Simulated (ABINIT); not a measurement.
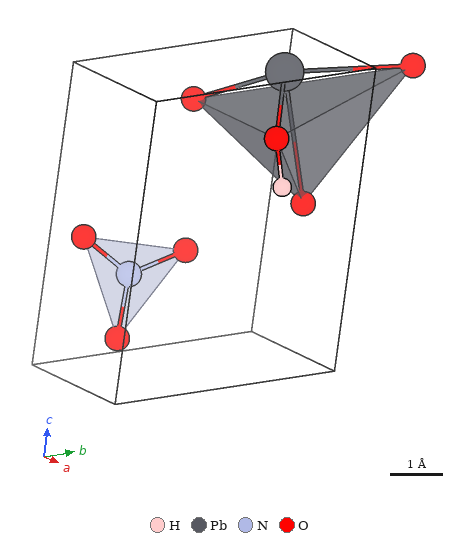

Fig. 1: The structure as given in the input (polyhedral view of the cell of the calculation, seen slightly off an axis; polyhedra are completed across the faces of the cell). An atom can appear more than once, as a periodic image.

**Run report: PbHNO$_{4}$, band-structure run (part 1 of 3)**

- system: PbHNO$_{4}$ (7 atoms in the cell)
- method: Kohn-Sham DFT of a periodic cell, PBE, unnamed-code PAW PBE generated set soft_1, frozen core, no spin polarisation (ABINIT 10.8.3)

The structure was built on a prototype by a generator; it need not be a known phase.

## Input
```
# Datasets: ground state, then fixed potential
ndtset 2

# Pseudopotentials
pp_dirpath "./"
pseudos "H.GGA_PBE-dft_soft_1.xml, Pb.GGA_PBE-dft_soft_1.xml, N.GGA_PBE-dft_soft_1.xml, O.GGA_PBE-dft_soft_1.xml"

# Structure
acell 3*1.0
rprim
     7.9502486186     0.2909112804     0.3352482237
     3.7017816331     7.3768688628     0.2504623541
     3.3828300296     2.4048239300    12.0555698707
ntypat 4
znucl 1 82 7 8
natom 7
typat 1 2 3 4 4 4 4
xcart
    11.7641498432     6.8132030417     8.0445027335
     7.5723494917     9.0297447683    10.9324172738
     4.1190058528     2.9209053713     3.7933481391
    11.6821095267     6.9359934037     9.8975097686
     4.2496715406     2.0200952527     1.5446123940
     4.0982353837     1.4418368503     5.6388906929
     4.0157993612     5.2758460789     4.0680647174
chkprim 0
chksymtnons 0
tolsym 1.0e-6

# Plane-wave basis
ecut 435.382180 eV
pawecutdg 32.0
pawxcdev 0
pawovlp -1

# Exchange and correlation
ixc 11

# Bands and occupations
occopt 3
tsmear 0.05 eV

# SCF cycle
nstep 100

# Output
iomode 3
prtwf 0
prteig 0
prtebands 0
enunit 1
prtden1 1
prtvha1 1
prtvclmb1 1
prtpot1 1

# Dataset 1
kptopt1 1
ngkpt1 5 5 4
nshiftk1 1
shiftk1 0.0 0.0 0.0
nband1 27
tolvrs1 1.0e-9

# Dataset 2: bands along X-G-Y
iscf2 -2
getden2 1
nband2 33
nbdbuf2 4
tolwfr2 1.0e-11
kptopt2 -2
ndivsm2 6
prteig2 1
prtvol2 -3
kptbounds2
     0.0000000000     0.0000000000     0.5000000000
     0.0000000000     0.0000000000     0.0000000000
     0.5000000000     0.0000000000     0.0000000000
```

Hardware: 4 threads of AMD EPYC (Zen 3), 32 GiB of memory available, shared host.

Launched with:
```bash
mpirun --bind-to none -np 4 abinit run.abi > log 2>&1
```

## The program's output
```
.Version 10.8.3 of ABINIT
 DATASET    1 : space group P1 (#  1); Bravais aP (primitive triclinic)
================================================================================
 Values of the parameters that define the memory need for DATASET  1.
     intxc =       0    ionmov =       0      iscf =      17    lmnmax =      25
     lnmax =       7     mgfft =      48  mpssoang =       4    mqgrid =    3024
     natom =       7  nloc_mem =       2    nspden =       1   nspinor =       1
    nsppol =       1      nsym =       1    n1xccc =       1    ntypat =       4
    occopt =       3   xclevel =       2
       mpw =        2112          nfft =       43200          nkpt =          51
Pmy_natom=         2
 PAW method is used; the additional fine FFT grid is defined by:
   mgfftf=        72    nfftf =    145800
================================================================================
================================================================================

 DATASET    2 : space group P1 (#  1); Bravais aP (primitive triclinic)
================================================================================
 Values of the parameters that define the memory need for DATASET  2.
     intxc =       0    ionmov =       0      iscf =      -2    lmnmax =      25
     lnmax =       7     mgfft =      48  mpssoang =       4    mqgrid =    3024
     natom =       7  nloc_mem =       2    nspden =       1   nspinor =       1
    nsppol =       1      nsym =       1    n1xccc =       1    ntypat =       4
    occopt =       3   xclevel =       2
       mpw =        2113          nfft =       43200          nkpt =          17
Pmy_natom=         2
 PAW method is used; the additional fine FFT grid is defined by:
   mgfftf=        72    nfftf =    145800
================================================================================
================================================================================

--------------------------------------------------------------------------------
------------- Echo of variables that govern the present computation ------------
--------------------------------------------------------------------------------
 -outvars: echo values of preprocessed input variables --------
            acell      1.0000000000E+00  1.0000000000E+00  1.0000000000E+00 Bohr
              amu      1.00794000E+00  2.07200000E+02  1.40067400E+01
                       1.59994000E+01
          chkprim           0
      chksymtnons           0
             ecut      1.60000000E+01 Hartree
           enunit           1
           getden1          0
           getden2          1
             iscf1         17
             iscf2         -2
              ixc          11
           jdtset        1    2
           kptopt1          1
           kptopt2         -2
         kptrlatt        5    0    0      0    5    0      0    0    4
          kptrlen1     3.98131492E+01
          kptrlen2     3.00000000E+01
            natom           7
            nband1         27
            nband2         33
           nbdbuf1          0
           nbdbuf2          4
           ndtset           2
           ndivsm1          0
           ndivsm2          6
            ngfft          30      30      48
          ngfftdg          45      45      72
             nkpt1         51
             nkpt2         17
            nstep         100
             nsym           1
           ntypat           4
           occopt           3
        pawecutdg      3.20000000E+01 Hartree
          pawovlp     -1.0000000000E+00
         pawxcdev           0
        prtebands           0
           prteig1          0
           prteig2          1
           prtpot1          1
           prtpot2          0
         prtvclmb1          1
         prtvclmb2          0
           prtvha1          1
           prtvha2          0
           prtvol1          0
           prtvol2         -3
            prtwf           0
            rprim      7.9502486186E+00  2.9091128040E-01  3.3524822370E-01
                       3.7017816331E+00  7.3768688628E+00  2.5046235410E-01
                       3.3828300296E+00  2.4048239300E+00  1.2055569871E+01
           shiftk1     0.00000000E+00  0.00000000E+00  0.00000000E+00
           shiftk2     5.00000000E-01  5.00000000E-01  5.00000000E-01
          spgroup           1
           tolsym      1.00000000E-06
           tolvrs1     1.00000000E-09
           tolvrs2     0.00000000E+00
           tolwfr1     0.00000000E+00
           tolwfr2     1.00000000E-11
           tsmear      1.83746611E-03 Hartree
            typat      1  2  3  4  4  4  4
           useylm           1
           xangst      6.2253199984E+00  3.6053917805E+00  4.2569675167E+00
                       4.0071147813E+00  4.7783351484E+00  5.7851860775E+00
                       2.1796840274E+00  1.5456765566E+00  2.0073533869E+00
                       6.1819061326E+00  3.6703696417E+00  5.2375366107E+00
                       2.2488293316E+00  1.0689883709E+00  8.1737367803E-01
                       2.1686927685E+00  7.6298720250E-01  2.9839724474E+00
                       2.1250695041E+00  2.7918575113E+00  2.1527271395E+00
            xcart      1.1764149843E+01  6.8132030417E+00  8.0445027335E+00
                       7.5723494917E+00  9.0297447683E+00  1.0932417274E+01
                       4.1190058528E+00  2.9209053713E+00  3.7933481391E+00
                       1.1682109527E+01  6.9359934037E+00  9.8975097686E+00
                       4.2496715406E+00  2.0200952527E+00  1.5446123940E+00
                       4.0982353837E+00  1.4418368503E+00  5.6388906929E+00
                       4.0157993612E+00  5.2758460789E+00  4.0680647174E+00
             xred      8.9414855001E-01  6.8353232000E-01  6.2821932000E-01
                       1.4332415000E-01  9.3038651000E-01  8.8352035000E-01
                       2.5589110000E-01  2.8755462001E-01  3.0156513000E-01
                       8.3221882000E-01  6.5173586000E-01  7.8430756000E-01
                       3.8317277000E-01  2.2194003001E-01  1.1285794000E-01
                       3.0455597001E-01  3.3952819995E-02  4.5856687000E-01
                       8.5418639997E-02  6.0669785000E-01  3.2246284000E-01
            znucl        1.00000   82.00000    7.00000    8.00000

================================================================================

 chkinp: Checking input parameters for consistency, jdtset=   1.

 chkinp: Checking input parameters for consistency, jdtset=   2.

================================================================================
== DATASET  1 ==================================================================

--- !DatasetInfo
iteration_state: {dtset: 1, }
dimensions: {natom: 7, nkpt: 51, mband: 27, nsppol: 1, nspinor: 1, nspden: 1, mpw: 2112, }
cutoff_energies: {ecut:  16.0, pawecutdg:  32.0, }
electrons: {nelect:   4.40000000E+01, charge:   0.00000000E+00, occopt:   3.00000000E+00, tsmear:   1.83746611E-03, }
meta: {optdriver: 0, ionmov: 0, optcell: 0, iscf: 17, paral_kgb: 0, }
...

 Exchange-correlation functional for the present dataset will be:
  GGA: Perdew-Burke-Ernzerhof functional - ixc=11
  J.P.Perdew, K.Burke, M.Ernzerhof, PRL 77, 3865 (1996)

 Real(R)+Recip(G) space primitive vectors, cartesian coordinates (Bohr,Bohr^-1):
 R(1)=  7.9502486  0.2909113  0.3352482  G(1)=  0.1291133 -0.0639936 -0.0234643
 R(2)=  3.7017816  7.3768689  0.2504624  G(2)= -0.0039479  0.1384400 -0.0265080
 R(3)=  3.3828300  2.4048239 12.0555699  G(3)= -0.0035084 -0.0010966  0.0841524
 Unit cell volume ucvol=  6.8412815E+02 bohr^3
 Angles (23,13,12)=  7.15713482E+01  7.18438973E+01  6.12153238E+01 degrees

 Coarse grid specifications (used for wave-functions):

 getcut: wavevector=  0.0000  0.0000  0.0000  ngfft=  30  30  48
         ecut(hartree)=     16.000   => boxcut(ratio)=   2.01794

 Fine grid specifications (used for densities):

 getcut: wavevector=  0.0000  0.0000  0.0000  ngfft=  45  45  72
         ecut(hartree)=     32.000   => boxcut(ratio)=   2.09278

--- Pseudopotential description ------------------------------------------------
- pspini: atom type   1  psp file is ./H.GGA_PBE-dft_soft_1.xml
 Pseudopotential format is: paw10
 basis_size (lnmax)=  3 (lmn_size=  5), orbitals=   0   0   1
 Spheres core radius: rc_sph= 1.25477815
 Shapefunction is NUMERIC type: directly read from atomic data file
 Radius for shape functions =  1.25477815
 Compensation charge density is not taken into account in XC energy/potential

- pspini: atom type   2  psp file is ./Pb.GGA_PBE-dft_soft_1.xml
 Pseudopotential format is: paw10
 basis_size (lnmax)=  7 (lmn_size= 25), orbitals=   0   0   1   1   2   2   3
 Spheres core radius: rc_sph= 2.63805767
 Shapefunction is NUMERIC type: directly read from atomic data file
 Radius for shape functions =  2.63805767
 Compensation charge density is not taken into account in XC energy/potential

- pspini: atom type   3  psp file is ./N.GGA_PBE-dft_soft_1.xml
 Pseudopotential format is: paw10
 basis_size (lnmax)=  5 (lmn_size= 13), orbitals=   0   0   1   1   2
 Spheres core radius: rc_sph= 1.93318983
 Shapefunction is NUMERIC type: directly read from atomic data file
 Radius for shape functions =  1.93318983
 Compensation charge density is not taken into account in XC energy/potential

- pspini: atom type   4  psp file is ./O.GGA_PBE-dft_soft_1.xml
 Pseudopotential format is: paw10
 basis_size (lnmax)=  5 (lmn_size= 13), orbitals=   0   0   1   1   2
 Spheres core radius: rc_sph= 1.79523982
 Shapefunction is NUMERIC type: directly read from atomic data file
 Radius for shape functions =  1.79523982
 Compensation charge density is not taken into account in XC energy/potential

   3.00679546E+03                                ecore*ucvol(ha*bohr**3)
--------------------------------------------------------------------------------

================================================================================

--- !BeginCycle
iteration_state: {dtset: 1, }
solver: {iscf: 17, nstep: 100, nline: 4, wfoptalg: 10, }
tolerances: {tolvrs: 1.00E-09, }
...

     iter   Etot(hartree)      deltaE(h)  residm     nres2
 ETOT  1  -136.01051342379    -1.360E+02 3.559E-01 4.085E+01
 ETOT  2  -136.32014535652    -3.096E-01 7.171E-02 1.782E+01
 ETOT  3  -136.28882559569     3.132E-02 4.268E-02 1.157E+00
 ETOT  4  -136.28852747049     2.981E-04 3.164E-02 4.347E-01
 ETOT  5  -136.28815324719     3.742E-04 1.378E-02 5.269E-02
 ETOT  6  -136.28845377893    -3.005E-04 1.616E-02 6.941E-03
 ETOT  7  -136.28854257933    -8.880E-05 9.047E-03 1.477E-03
 ETOT  8  -136.28857754372    -3.496E-05 9.915E-03 2.253E-04
 ETOT  9  -136.28858299811    -5.454E-06 2.325E-03 6.390E-05
 ETOT 10  -136.28858473730    -1.739E-06 2.762E-03 9.918E-06
 ETOT 11  -136.28858494009    -2.028E-07 1.002E-03 2.637E-06
 ETOT 12  -136.28858496109    -2.100E-08 1.670E-03 6.773E-07
 ETOT 13  -136.28858496242    -1.336E-09 1.103E-03 1.770E-07
 ETOT 14  -136.28858496198     4.476E-10 2.399E-03 5.014E-08
 ETOT 15  -136.28858496183     1.480E-10 1.553E-03 9.704E-09
 ETOT 16  -136.28858496182     1.208E-11 1.182E-03 1.281E-09
 ETOT 17  -136.28858496182    -2.871E-12 1.911E-03 4.307E-10

 At SCF step   17       nres2   =  4.31E-10 < tolvrs=  1.00E-09 =>converged.

 Cartesian components of stress tensor (hartree/bohr^3)
  sigma(1 1)=  7.36526935E-06  sigma(3 2)= -1.73116580E-07
  sigma(2 2)=  6.41043401E-06  sigma(3 1)= -1.09286757E-07
  sigma(3 3)=  6.53194226E-06  sigma(2 1)=  9.56323029E-08

--- !ResultsGS
iteration_state: {dtset: 1, }
comment   : Summary of ground state results
lattice_vectors:
- [  7.9502486,   0.2909113,   0.3352482, ]
- [  3.7017816,   7.3768689,   0.2504624, ]
- [  3.3828300,   2.4048239,  12.0555699, ]
lattice_lengths: [   7.96263,    8.25737,   12.75004, ]
lattice_angles: [ 71.571,  71.844,  61.215, ] # degrees, (23, 13, 12)
lattice_volume:   6.8412815E+02
convergence: {deltae: -2.871E-12, res2:  4.307E-10, residm:  1.911E-03, diffor: null, }
etotal    :  -1.36288585E+02
entropy   :   0.00000000E+00
fermie    :   7.50864571E-02
cartesian_stress_tensor: # hartree/bohr^3
- [  7.36526935E-06,   9.56323029E-08,  -1.09286757E-07, ]
- [  9.56323029E-08,   6.41043401E-06,  -1.73116580E-07, ]
- [ -1.09286757E-07,  -1.73116580E-07,   6.53194226E-06, ]
pressure_GPa:  -1.9916E-01
xred      :
- [  8.9415E-01,   6.8353E-01,   6.2822E-01,  H]
- [  1.4332E-01,   9.3039E-01,   8.8352E-01, Pb]
- [  2.5589E-01,   2.8755E-01,   3.0157E-01,  N]
- [  8.3222E-01,   6.5174E-01,   7.8431E-01,  O]
- [  3.8317E-01,   2.2194E-01,   1.1286E-01,  O]
- [  3.0456E-01,   3.3953E-02,   4.5857E-01,  O]
- [  8.5419E-02,   6.0670E-01,   3.2246E-01,  O]
cartesian_forces: # hartree/bohr
- [  8.85837441E-06,  -2.15167965E-05,  -1.35820440E-05, ]
- [  1.51092606E-05,  -3.67391979E-05,  -1.29235484E-05, ]
- [  2.35286738E-05,   7.75059769E-05,  -3.84462316E-06, ]
- [ -1.66811079E-05,  -3.48447105E-05,   4.97958848E-05, ]
- [ -6.02354278E-06,   2.84200334E-06,   5.51285531E-06, ]
- [ -2.27819568E-05,   1.52692784E-05,  -1.49454596E-05, ]
- [ -2.00970123E-06,  -2.51655371E-06,  -1.00130650E-05, ]
force_length_stats: {min:   8.64590216E-06, max:   8.10898025E-05, mean:   3.76040831E-05, }
...

 Integrated electronic density in atomic spheres:
 ------------------------------------------------
 Atom  Sphere_radius  Integrated_density
    1        1.25478          1.00609457
    2        2.63806         11.74551581
    3        1.93319          6.62045542
    4        1.79524          5.78640682
    5        1.79524          5.92710049
    6        1.79524          5.96968852
    7        1.79524          5.96080852

================================================================================

 ----iterations are completed or convergence reached----
```

Time and hardware: the PBE band structure behind this (7 atoms in its input) needed 80 s of wall time on 4 MPI ranks of AMD EPYC 7R13 (Zen 3). The machine was shared, so the time is rough.
